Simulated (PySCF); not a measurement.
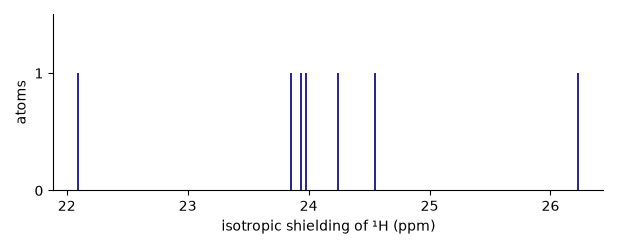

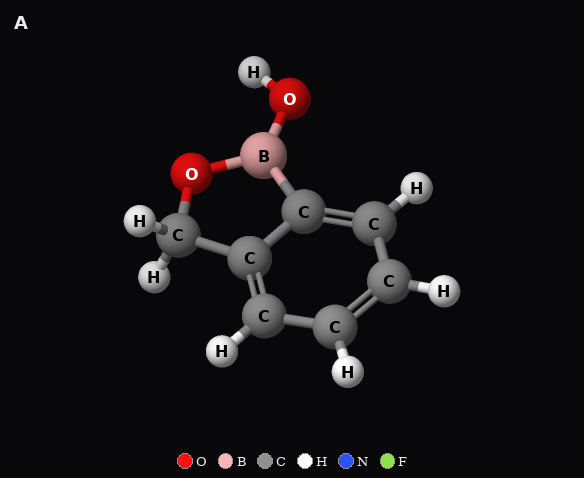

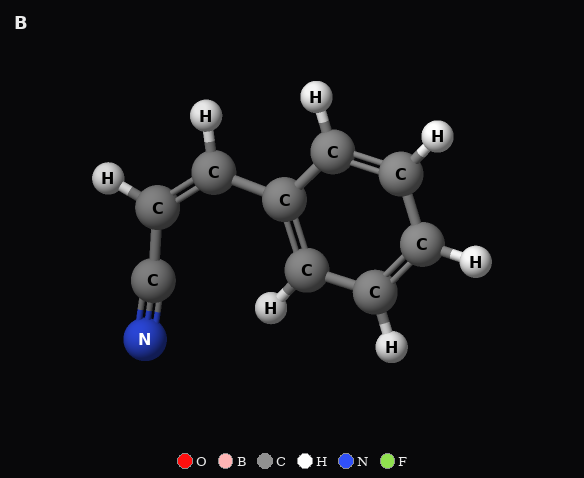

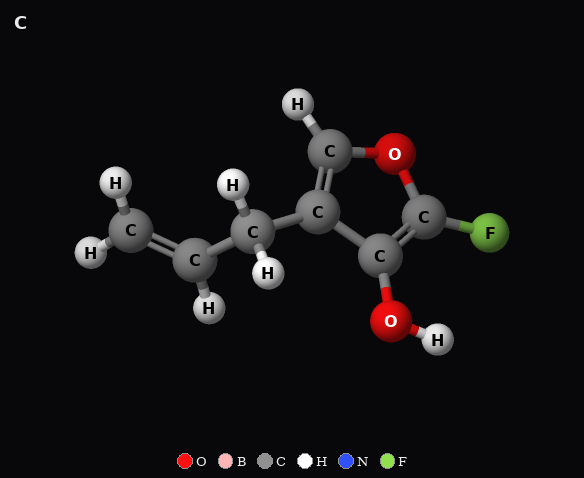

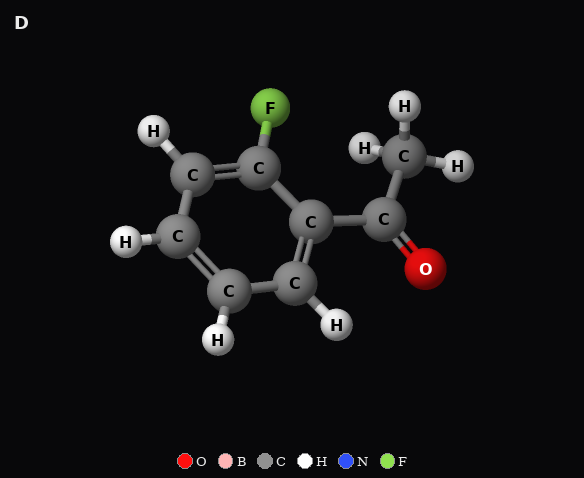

The sticks are computed shieldings of one of the molecules, for one fixed geometry (GFN2-xTB) with near-equal lines merged to their mean. Low shielding means a high chemical shift. Method: GIAO PBE0/pcSseg-1 NMR shielding, non-relativistic, gas phase (PySCF 2.14.0).

Match the spectrum to a structure.

B, `N#C/C=C\c1ccccc1`. Its 7 H atoms give lines at 22.09, 23.86, 23.94, 23.98, 24.24, 24.55, 26.23 ppm.

The geometry is semi-empirical. Around B such bond lengths and angles can be off by a tenth of an ångström or more and by several degrees, and values that hang on the shape move with them.

Cost: 4 timed runs behind this (PBE0/pcSseg-1 NMR shielding; inputs of 17 atoms) took 36 to 37 s of wall time each, on one thread (processor not recorded).
